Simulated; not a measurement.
**AlH2ClO2: molecular dynamics (part 1 of 3)**

- system: AlH2ClO2
- method: RKS PBE-D4/def2-SVP

It belongs to a series of runs on one base structure; here: dynamics from the start. Figures and captions count atoms from 1; the log counts them from 0 in places.

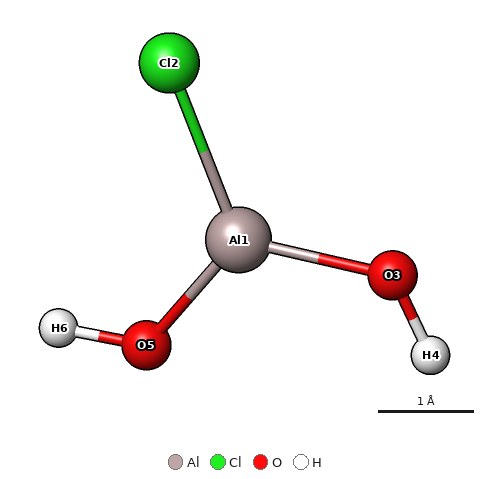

**Figure 1.** The starting structure (ball-and-stick view, seen at a tilt; atoms are numbered from 1 in the order of the input). Sticks mark near contacts.

Results in brief:

```tsv
quantity	value
outcome	finished
mean temperature over the second half	265 K
trajectory	100 steps, 50 fs
ensemble	nve
temperature in the input	700.0 K
time step	0.5 fs
potential energy (last step)	−23228.4147 eV
mean-field energy (last step)	−23228.3038 eV
largest force (length of the vector) (last step)	1.526 eV/Å
hardware	1 thread of Arm Neoverse V2, 24 GiB of memory available, shared host
wall time	2.5 min
peak memory	0.12 GiB
```

Remarks:

So short a trajectory is not equilibrated.

The input:
```yaml
crystal:
  periodic: [false, false, false]
  atoms:
    - { symbol: Al, position_ang: [0.045622, -0.244085, 0.097638] }
    - { symbol: Cl, position_ang: [-0.153267, 0.115325, 2.160039] }
    - { symbol: O, position_ang: [1.630347, -0.32859, -0.527759] }
    - { symbol: H, position_ang: [1.791172, -0.490443, -1.47066] }
    - { symbol: O, position_ang: [-1.305344, -0.44559, -0.930217] }
    - { symbol: H, position_ang: [-2.218329, -0.405217, -0.605441] }
basis:
  gaussian: { orbitals: def2-SVP }
hamiltonian:
  xc: pbe
  dispersion: d4
md:
  timestep: 0.5
  n_steps: 100
  ensemble: nve
  temperature: 700.0
  initial_velocities: maxwell_boltzmann
  seed: 644376
```

Launched with:
```bash
dft run input.yaml --threads 1 --pin off --max-ram 2048MiB --backend cpu --events-out ev --progress --plain --runs-dir out
```

Output:
```
Engine: dft, aarch64-unknown-linux-gnu
Functional definition: PBE
  parameter kappa = 0.804
  parameter beta = 0.06672455060314922
  exchange = pbe_x(kappa = kappa, mu = beta*pi^2/3)
  correlation = pbe_c(beta = beta)
790 factors; their error is unknown
mean field evaluation 1: about -23216.6598 eV, gradient 8.2e1 eV
mean field evaluation 2: about -23151.5771 eV, gradient 1.9e2 eV
mean field evaluation 4: about -23228.3512 eV, gradient 9.1e0 eV
mean field evaluation 8: about -23228.5626 eV, gradient 1.1e-1 eV
mean field evaluation 16: about -23228.5240 eV, gradient 5.1e-5 eV
mean field -23228.52403470 eV, -853.6325134163 hartree, gradient 5.1e-5 eV, S^2 0.000000; 0 other end points of the search recorded, 0 dependent functions left out
the calculation of the forces begins
reference -23228.52406843 eV, -853.6325146558 hartree; 24, 24 occupied and 50, 50 virtual orbitals, 790 factors
md step     0: t =     0.00 fs  T =   700.0 K  F+E_penalty+E_count = -23228.63586568 eV  E_kin = 0.361928 eV  conserved = -23228.27393768 eV  (24 SCF iters)
these checks for a lower state are left out or cut short: starts, cluster_reference, orbital_swaps, neighbouring_geometries, increment
790 factors; their error is unknown
mean field -23228.52167918 eV, -853.6324268525 hartree, gradient 6.3e-5 eV, S^2 0.000000; 0 other end points of the search recorded, 0 dependent functions left out
the calculation of the forces begins
reference -23228.52171290 eV, -853.6324280916 hartree; 24, 24 occupied and 50, 50 virtual orbitals, 790 factors
md step     1: t =     0.50 fs  T =   695.7 K  F+E_penalty+E_count = -23228.63348114 eV  E_kin = 0.359709 eV  conserved = -23228.27377258 eV  (24 SCF iters, 3 dispersion substeps)
[... from here on the SCF iterations and repeated set-up lines of each step are left out, up to the last step ...]
md step     2: t =     1.00 fs  T =   685.7 K  F+E_penalty+E_count = -23228.62807380 eV  E_kin = 0.354515 eV  conserved = -23228.27355915 eV  (24 SCF iters, 3 dispersion substeps)
md step     3: t =     1.50 fs  T =   675.3 K  F+E_penalty+E_count = -23228.62255671 eV  E_kin = 0.349134 eV  conserved = -23228.27342285 eV  (24 SCF iters, 3 dispersion substeps)
md step     4: t =     2.00 fs  T =   668.0 K  F+E_penalty+E_count = -23228.61881705 eV  E_kin = 0.345368 eV  conserved = -23228.27344895 eV  (24 SCF iters, 3 dispersion substeps)
md step     5: t =     2.50 fs  T =   663.2 K  F+E_penalty+E_count = -23228.61649665 eV  E_kin = 0.342883 eV  conserved = -23228.27361391 eV  (24 SCF iters, 3 dispersion substeps)
md step     6: t =     3.00 fs  T =   656.7 K  F+E_penalty+E_count = -23228.61332559 eV  E_kin = 0.339520 eV  conserved = -23228.27380529 eV  (24 SCF iters, 3 dispersion substeps)
md step     7: t =     3.50 fs  T =   643.7 K  F+E_penalty+E_count = -23228.60673404 eV  E_kin = 0.332826 eV  conserved = -23228.27390852 eV  (24 SCF iters, 3 dispersion substeps)
md step     8: t =     4.00 fs  T =   622.1 K  F+E_penalty+E_count = -23228.59551239 eV  E_kin = 0.321635 eV  conserved = -23228.27387738 eV  (24 SCF iters, 3 dispersion substeps)
md step     9: t =     4.50 fs  T =   593.3 K  F+E_penalty+E_count = -23228.58048808 eV  E_kin = 0.306747 eV  conserved = -23228.27374100 eV  (24 SCF iters, 3 dispersion substeps)
md step    10: t =     5.00 fs  T =   561.9 K  F+E_penalty+E_count = -23228.56407628 eV  E_kin = 0.290508 eV  conserved = -23228.27356805 eV  (24 SCF iters, 3 dispersion substeps)
md step    11: t =     5.50 fs  T =   533.4 K  F+E_penalty+E_count = -23228.54920939 eV  E_kin = 0.275782 eV  conserved = -23228.27342757 eV  (24 SCF iters, 3 dispersion substeps)
md step    12: t =     6.00 fs  T =   512.3 K  F+E_penalty+E_count = -23228.53823591 eV  E_kin = 0.264869 eV  conserved = -23228.27336727 eV  (24 SCF iters, 3 dispersion substeps)
md step    13: t =     6.50 fs  T =   500.4 K  F+E_penalty+E_count = -23228.53214994 eV  E_kin = 0.258745 eV  conserved = -23228.27340534 eV  (24 SCF iters, 3 dispersion substeps)
md step    14: t =     7.00 fs  T =   496.6 K  F+E_penalty+E_count = -23228.53029496 eV  E_kin = 0.256766 eV  conserved = -23228.27352927 eV  (26 SCF iters, 3 dispersion substeps)
md step    15: t =     7.50 fs  T =   496.8 K  F+E_penalty+E_count = -23228.53057590 eV  E_kin = 0.256880 eV  conserved = -23228.27369575 eV  (26 SCF iters, 3 dispersion substeps)
md step    16: t =     8.00 fs  T =   495.8 K  F+E_penalty+E_count = -23228.53017052 eV  E_kin = 0.256334 eV  conserved = -23228.27383623 eV  (26 SCF iters, 3 dispersion substeps)
md step    17: t =     8.50 fs  T =   488.8 K  F+E_penalty+E_count = -23228.52663097 eV  E_kin = 0.252754 eV  conserved = -23228.27387653 eV  (26 SCF iters, 3 dispersion substeps)
md step    18: t =     9.00 fs  T =   474.4 K  F+E_penalty+E_count = -23228.51904564 eV  E_kin = 0.245270 eV  conserved = -23228.27377532 eV  (26 SCF iters, 3 dispersion substeps)
md step    19: t =     9.50 fs  T =   454.7 K  F+E_penalty+E_count = -23228.50866716 eV  E_kin = 0.235101 eV  conserved = -23228.27356588 eV  (26 SCF iters, 3 dispersion substeps)
md step    20: t =    10.00 fs  T =   435.3 K  F+E_penalty+E_count = -23228.49840758 eV  E_kin = 0.225047 eV  conserved = -23228.27336016 eV  (26 SCF iters, 3 dispersion substeps)
md step    21: t =    10.50 fs  T =   421.4 K  F+E_penalty+E_count = -23228.49118532 eV  E_kin = 0.217900 eV  conserved = -23228.27328504 eV  (26 SCF iters, 3 dispersion substeps)
md step    22: t =    11.00 fs  T =   415.2 K  F+E_penalty+E_count = -23228.48807569 eV  E_kin = 0.214689 eV  conserved = -23228.27338707 eV  (25 SCF iters, 3 dispersion substeps)
md step    23: t =    11.50 fs  T =   414.0 K  F+E_penalty+E_count = -23228.48763047 eV  E_kin = 0.214036 eV  conserved = -23228.27359465 eV  (26 SCF iters, 3 dispersion substeps)
md step    24: t =    12.00 fs  T =   412.2 K  F+E_penalty+E_count = -23228.48690317 eV  E_kin = 0.213126 eV  conserved = -23228.27377742 eV  (26 SCF iters, 3 dispersion substeps)
md step    25: t =    12.50 fs  T =   405.2 K  F+E_penalty+E_count = -23228.48334525 eV  E_kin = 0.209505 eV  conserved = -23228.27384066 eV  (26 SCF iters, 3 dispersion substeps)
md step    26: t =    13.00 fs  T =   391.5 K  F+E_penalty+E_count = -23228.47621423 eV  E_kin = 0.202442 eV  conserved = -23228.27377173 eV  (26 SCF iters, 3 dispersion substeps)
md step    27: t =    13.50 fs  T =   373.6 K  F+E_penalty+E_count = -23228.46677953 eV  E_kin = 0.193157 eV  conserved = -23228.27362263 eV  (26 SCF iters, 3 dispersion substeps)
md step    28: t =    14.00 fs  T =   356.0 K  F+E_penalty+E_count = -23228.45753606 eV  E_kin = 0.184069 eV  conserved = -23228.27346688 eV  (26 SCF iters, 3 dispersion substeps)
md step    29: t =    14.50 fs  T =   343.7 K  F+E_penalty+E_count = -23228.45105299 eV  E_kin = 0.177686 eV  conserved = -23228.27336675 eV  (26 SCF iters, 3 dispersion substeps)
md step    30: t =    15.00 fs  T =   339.7 K  F+E_penalty+E_count = -23228.44897902 eV  E_kin = 0.175621 eV  conserved = -23228.27335753 eV  (26 SCF iters, 3 dispersion substeps)
md step    31: t =    15.50 fs  T =   344.3 K  F+E_penalty+E_count = -23228.45146587 eV  E_kin = 0.178021 eV  conserved = -23228.27344438 eV  (26 SCF iters, 3 dispersion substeps)
md step    32: t =    16.00 fs  T =   354.9 K  F+E_penalty+E_count = -23228.45708683 eV  E_kin = 0.183485 eV  conserved = -23228.27360203 eV  (27 SCF iters, 3 dispersion substeps)
md step    33: t =    16.50 fs  T =   366.5 K  F+E_penalty+E_count = -23228.46325884 eV  E_kin = 0.189483 eV  conserved = -23228.27377604 eV  (27 SCF iters, 3 dispersion substeps)
md step    34: t =    17.00 fs  T =   373.7 K  F+E_penalty+E_count = -23228.46712588 eV  E_kin = 0.193232 eV  conserved = -23228.27389339 eV  (27 SCF iters, 3 dispersion substeps)
md step    35: t =    17.50 fs  T =   373.0 K  F+E_penalty+E_count = -23228.46671961 eV  E_kin = 0.192831 eV  conserved = -23228.27388857 eV  (27 SCF iters, 3 dispersion substeps)
md step    36: t =    18.00 fs  T =   364.0 K  F+E_penalty+E_count = -23228.46196623 eV  E_kin = 0.188221 eV  conserved = -23228.27374552 eV  (27 SCF iters, 3 dispersion substeps)
md step    37: t =    18.50 fs  T =   350.8 K  F+E_penalty+E_count = -23228.45490864 eV  E_kin = 0.181379 eV  conserved = -23228.27352919 eV  (27 SCF iters, 3 dispersion substeps)
md step    38: t =    19.00 fs  T =   339.1 K  F+E_penalty+E_count = -23228.44871085 eV  E_kin = 0.175346 eV  conserved = -23228.27336464 eV  (26 SCF iters, 3 dispersion substeps)
md step    39: t =    19.50 fs  T =   333.5 K  F+E_penalty+E_count = -23228.44579233 eV  E_kin = 0.172436 eV  conserved = -23228.27335609 eV  (26 SCF iters, 3 dispersion substeps)
md step    40: t =    20.00 fs  T =   334.2 K  F+E_penalty+E_count = -23228.44629124 eV  E_kin = 0.172786 eV  conserved = -23228.27350569 eV  (26 SCF iters, 3 dispersion substeps)
md step    41: t =    20.50 fs  T =   337.1 K  F+E_penalty+E_count = -23228.44802085 eV  E_kin = 0.174308 eV  conserved = -23228.27371296 eV  (26 SCF iters, 3 dispersion substeps)
md step    42: t =    21.00 fs  T =   336.7 K  F+E_penalty+E_count = -23228.44793248 eV  E_kin = 0.174078 eV  conserved = -23228.27385475 eV  (26 SCF iters, 3 dispersion substeps)
md step    43: t =    21.50 fs  T =   328.9 K  F+E_penalty+E_count = -23228.44394606 eV  E_kin = 0.170080 eV  conserved = -23228.27386588 eV  (26 SCF iters, 3 dispersion substeps)
md step    44: t =    22.00 fs  T =   313.7 K  F+E_penalty+E_count = -23228.43595803 eV  E_kin = 0.162198 eV  conserved = -23228.27375979 eV  (26 SCF iters, 3 dispersion substeps)
md step    45: t =    22.50 fs  T =   294.1 K  F+E_penalty+E_count = -23228.42567283 eV  E_kin = 0.152074 eV  conserved = -23228.27359833 eV  (26 SCF iters, 3 dispersion substeps)
md step    46: t =    23.00 fs  T =   275.1 K  F+E_penalty+E_count = -23228.41566626 eV  E_kin = 0.142215 eV  conserved = -23228.27345131 eV  (27 SCF iters, 3 dispersion substeps)
md step    47: t =    23.50 fs  T =   260.9 K  F+E_penalty+E_count = -23228.40828787 eV  E_kin = 0.134917 eV  conserved = -23228.27337120 eV  (28 SCF iters, 3 dispersion substeps)
md step    48: t =    24.00 fs  T =   254.2 K  F+E_penalty+E_count = -23228.40481775 eV  E_kin = 0.131435 eV  conserved = -23228.27338301 eV  (28 SCF iters, 3 dispersion substeps)
md step    49: t =    24.50 fs  T =   254.5 K  F+E_penalty+E_count = -23228.40505784 eV  E_kin = 0.131575 eV  conserved = -23228.27348267 eV  (27 SCF iters, 3 dispersion substeps)
md step    50: t =    25.00 fs  T =   258.7 K  F+E_penalty+E_count = -23228.40740277 eV  E_kin = 0.133766 eV  conserved = -23228.27363725 eV  (27 SCF iters, 3 dispersion substeps)
md step    51: t =    25.50 fs  T =   262.3 K  F+E_penalty+E_count = -23228.40938658 eV  E_kin = 0.135599 eV  conserved = -23228.27378728 eV  (27 SCF iters, 3 dispersion substeps)
md step    52: t =    26.00 fs  T =   260.7 K  F+E_penalty+E_count = -23228.40863824 eV  E_kin = 0.134777 eV  conserved = -23228.27386108 eV  (27 SCF iters, 3 dispersion substeps)
md step    53: t =    26.50 fs  T =   251.8 K  F+E_penalty+E_count = -23228.40400270 eV  E_kin = 0.130197 eV  conserved = -23228.27380529 eV  (27 SCF iters, 3 dispersion substeps)
md step    54: t =    27.00 fs  T =   237.3 K  F+E_penalty+E_count = -23228.39633522 eV  E_kin = 0.122709 eV  conserved = -23228.27362639 eV  (27 SCF iters, 3 dispersion substeps)
md step    55: t =    27.50 fs  T =   222.3 K  F+E_penalty+E_count = -23228.38835670 eV  E_kin = 0.114946 eV  conserved = -23228.27341077 eV  (27 SCF iters, 3 dispersion substeps)
md step    56: t =    28.00 fs  T =   212.8 K  F+E_penalty+E_count = -23228.38331902 eV  E_kin = 0.110033 eV  conserved = -23228.27328605 eV  (27 SCF iters, 3 dispersion substeps)
md step    57: t =    28.50 fs  T =   212.3 K  F+E_penalty+E_count = -23228.38309491 eV  E_kin = 0.109762 eV  conserved = -23228.27333251 eV  (27 SCF iters, 3 dispersion substeps)
md step    58: t =    29.00 fs  T =   219.5 K  F+E_penalty+E_count = -23228.38699272 eV  E_kin = 0.113474 eV  conserved = -23228.27351892 eV  (26 SCF iters, 3 dispersion substeps)
md step    59: t =    29.50 fs  T =   229.2 K  F+E_penalty+E_count = -23228.39221584 eV  E_kin = 0.118488 eV  conserved = -23228.27372811 eV  (26 SCF iters, 3 dispersion substeps)
md step    60: t =    30.00 fs  T =   235.5 K  F+E_penalty+E_count = -23228.39560246 eV  E_kin = 0.121757 eV  conserved = -23228.27384525 eV  (27 SCF iters, 3 dispersion substeps)
md step    61: t =    30.50 fs  T =   235.1 K  F+E_penalty+E_count = -23228.39536652 eV  E_kin = 0.121541 eV  conserved = -23228.27382576 eV  (27 SCF iters, 3 dispersion substeps)
md step    62: t =    31.00 fs  T =   228.4 K  F+E_penalty+E_count = -23228.39181615 eV  E_kin = 0.118116 eV  conserved = -23228.27369972 eV  (27 SCF iters, 3 dispersion substeps)
md step    63: t =    31.50 fs  T =   219.3 K  F+E_penalty+E_count = -23228.38693118 eV  E_kin = 0.113396 eV  conserved = -23228.27353550 eV  (27 SCF iters, 3 dispersion substeps)
md step    64: t =    32.00 fs  T =   212.6 K  F+E_penalty+E_count = -23228.38331386 eV  E_kin = 0.109912 eV  conserved = -23228.27340161 eV  (26 SCF iters, 3 dispersion substeps)
md step    65: t =    32.50 fs  T =   212.3 K  F+E_penalty+E_count = -23228.38309833 eV  E_kin = 0.109753 eV  conserved = -23228.27334572 eV  (27 SCF iters, 3 dispersion substeps)
md step    66: t =    33.00 fs  T =   220.1 K  F+E_penalty+E_count = -23228.38717703 eV  E_kin = 0.113790 eV  conserved = -23228.27338658 eV  (27 SCF iters, 3 dispersion substeps)
md step    67: t =    33.50 fs  T =   234.8 K  F+E_penalty+E_count = -23228.39488925 eV  E_kin = 0.121376 eV  conserved = -23228.27351293 eV  (26 SCF iters, 3 dispersion substeps)
md step    68: t =    34.00 fs  T =   252.4 K  F+E_penalty+E_count = -23228.40420875 eV  E_kin = 0.130526 eV  conserved = -23228.27368277 eV  (26 SCF iters, 3 dispersion substeps)
md step    69: t =    34.50 fs  T =   268.1 K  F+E_penalty+E_count = -23228.41242562 eV  E_kin = 0.138597 eV  conserved = -23228.27382891 eV  (26 SCF iters, 3 dispersion substeps)
md step    70: t =    35.00 fs  T =   277.2 K  F+E_penalty+E_count = -23228.41721628 eV  E_kin = 0.143339 eV  conserved = -23228.27387774 eV  (26 SCF iters, 3 dispersion substeps)
md step    71: t =    35.50 fs  T =   278.5 K  F+E_penalty+E_count = -23228.41777813 eV  E_kin = 0.143991 eV  conserved = -23228.27378719 eV  (26 SCF iters, 3 dispersion substeps)
md step    72: t =    36.00 fs  T =   274.3 K  F+E_penalty+E_count = -23228.41543854 eV  E_kin = 0.141850 eV  conserved = -23228.27358902 eV  (26 SCF iters, 3 dispersion substeps)
md step    73: t =    36.50 fs  T =   270.3 K  F+E_penalty+E_count = -23228.41313523 eV  E_kin = 0.139741 eV  conserved = -23228.27339406 eV  (26 SCF iters, 3 dispersion substeps)
md step    74: t =    37.00 fs  T =   271.6 K  F+E_penalty+E_count = -23228.41374392 eV  E_kin = 0.140414 eV  conserved = -23228.27332944 eV  (26 SCF iters, 3 dispersion substeps)
md step    75: t =    37.50 fs  T =   280.0 K  F+E_penalty+E_count = -23228.41820634 eV  E_kin = 0.144764 eV  conserved = -23228.27344232 eV  (26 SCF iters, 3 dispersion substeps)
md step    76: t =    38.00 fs  T =   292.4 K  F+E_penalty+E_count = -23228.42484849 eV  E_kin = 0.151189 eV  conserved = -23228.27365994 eV  (26 SCF iters, 3 dispersion substeps)
md step    77: t =    38.50 fs  T =   302.9 K  F+E_penalty+E_count = -23228.43045222 eV  E_kin = 0.156603 eV  conserved = -23228.27384877 eV  (27 SCF iters, 3 dispersion substeps)
md step    78: t =    39.00 fs  T =   306.2 K  F+E_penalty+E_count = -23228.43223545 eV  E_kin = 0.158324 eV  conserved = -23228.27391103 eV  (27 SCF iters, 3 dispersion substeps)
md step    79: t =    39.50 fs  T =   300.8 K  F+E_penalty+E_count = -23228.42933704 eV  E_kin = 0.155504 eV  conserved = -23228.27383345 eV  (26 SCF iters, 3 dispersion substeps)
md step    80: t =    40.00 fs  T =   288.9 K  F+E_penalty+E_count = -23228.42305104 eV  E_kin = 0.149381 eV  conserved = -23228.27367015 eV  (28 SCF iters, 3 dispersion substeps)
md step    81: t =    40.50 fs  T =   275.6 K  F+E_penalty+E_count = -23228.41601489 eV  E_kin = 0.142516 eV  conserved = -23228.27349840 eV  (28 SCF iters, 3 dispersion substeps)
md step    82: t =    41.00 fs  T =   266.2 K  F+E_penalty+E_count = -23228.41100044 eV  E_kin = 0.137617 eV  conserved = -23228.27338378 eV  (26 SCF iters, 3 dispersion substeps)
md step    83: t =    41.50 fs  T =   264.0 K  F+E_penalty+E_count = -23228.40985859 eV  E_kin = 0.136494 eV  conserved = -23228.27336444 eV  (26 SCF iters, 3 dispersion substeps)
md step    84: t =    42.00 fs  T =   269.7 K  F+E_penalty+E_count = -23228.41289746 eV  E_kin = 0.139451 eV  conserved = -23228.27344609 eV  (26 SCF iters, 3 dispersion substeps)
md step    85: t =    42.50 fs  T =   280.8 K  F+E_penalty+E_count = -23228.41878876 eV  E_kin = 0.145188 eV  conserved = -23228.27360105 eV  (26 SCF iters, 3 dispersion substeps)
md step    86: t =    43.00 fs  T =   292.5 K  F+E_penalty+E_count = -23228.42502025 eV  E_kin = 0.151250 eV  conserved = -23228.27377061 eV  (27 SCF iters, 3 dispersion substeps)
md step    87: t =    43.50 fs  T =   299.7 K  F+E_penalty+E_count = -23228.42884643 eV  E_kin = 0.154970 eV  conserved = -23228.27387605 eV  (26 SCF iters, 3 dispersion substeps)
md step    88: t =    44.00 fs  T =   299.2 K  F+E_penalty+E_count = -23228.42852677 eV  E_kin = 0.154677 eV  conserved = -23228.27384969 eV  (26 SCF iters, 3 dispersion substeps)
md step    89: t =    44.50 fs  T =   291.4 K  F+E_penalty+E_count = -23228.42435267 eV  E_kin = 0.150671 eV  conserved = -23228.27368178 eV  (24 SCF iters, 3 dispersion substeps)
md step    90: t =    45.00 fs  T =   281.0 K  F+E_penalty+E_count = -23228.41876207 eV  E_kin = 0.145310 eV  conserved = -23228.27345200 eV  (24 SCF iters, 3 dispersion substeps)
md step    91: t =    45.50 fs  T =   274.3 K  F+E_penalty+E_count = -23228.41512090 eV  E_kin = 0.141822 eV  conserved = -23228.27329873 eV  (24 SCF iters, 3 dispersion substeps)
md step    92: t =    46.00 fs  T =   275.3 K  F+E_penalty+E_count = -23228.41567312 eV  E_kin = 0.142350 eV  conserved = -23228.27332351 eV  (24 SCF iters, 3 dispersion substeps)
md step    93: t =    46.50 fs  T =   283.4 K  F+E_penalty+E_count = -23228.42005887 eV  E_kin = 0.146551 eV  conserved = -23228.27350829 eV  (24 SCF iters, 3 dispersion substeps)
md step    94: t =    47.00 fs  T =   293.7 K  F+E_penalty+E_count = -23228.42557879 eV  E_kin = 0.151848 eV  conserved = -23228.27373071 eV  (24 SCF iters, 3 dispersion substeps)
md step    95: t =    47.50 fs  T =   300.0 K  F+E_penalty+E_count = -23228.42898729 eV  E_kin = 0.155126 eV  conserved = -23228.27386095 eV  (24 SCF iters, 3 dispersion substeps)
md step    96: t =    48.00 fs  T =   299.0 K  F+E_penalty+E_count = -23228.42842861 eV  E_kin = 0.154585 eV  conserved = -23228.27384388 eV  (24 SCF iters, 3 dispersion substeps)
md step    97: t =    48.50 fs  T =   291.2 K  F+E_penalty+E_count = -23228.42429358 eV  E_kin = 0.150584 eV  conserved = -23228.27370945 eV  (24 SCF iters, 3 dispersion substeps)
md step    98: t =    49.00 fs  T =   280.9 K  F+E_penalty+E_count = -23228.41879139 eV  E_kin = 0.145259 eV  conserved = -23228.27353249 eV  (24 SCF iters, 3 dispersion substeps)
```
